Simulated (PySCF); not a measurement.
```xyz
10
charge 0, multiplicity 1
Si   -0.9102    0.6779    0.8378
N     0.3759   -0.2120    0.2228
C     0.7259   -0.3712   -1.1756
H    -1.0506    0.4347    2.2816
F    -2.2430    0.2982    0.0598
F    -0.7843    2.2479    0.6072
H     1.0728   -0.5431    0.8696
H    -0.1221   -0.0870   -1.8009
H     1.5784    0.2507   -1.4676
H     0.9617   -1.4136   -1.4055
```

Describe the molecule in this file.

It has 10 atoms: 1 carbon, 5 hydrogen, 2 fluorine, 1 nitrogen and 1 silicon (CH₅F₂NSi). The point group is C1. Coordination: 1 Si tetrahedral; 1 N trigonal planar; 1 C tetrahedral.

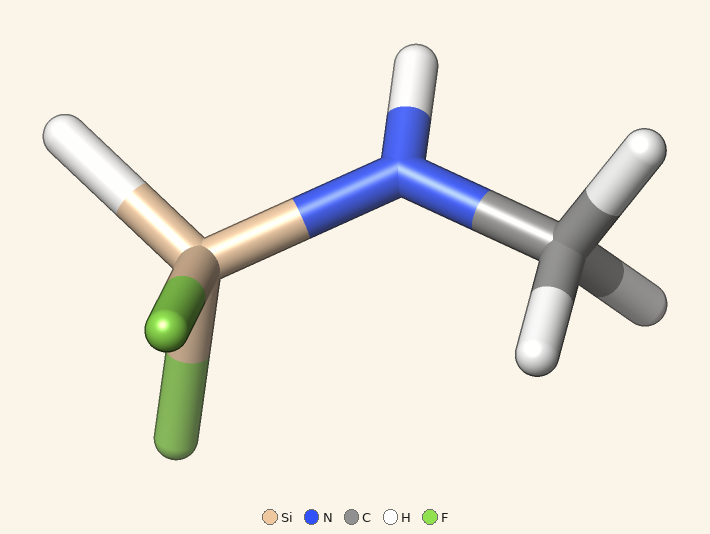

Simulated data, not a measurement (program: PySCF).

Cost: the r2SCAN-D4/def2-TZVPP run behind this (10 atoms in its input) took 61 s of wall time on 4 threads of Intel Xeon at 2.5 GHz. The host was shared with other jobs, which can slow a run.
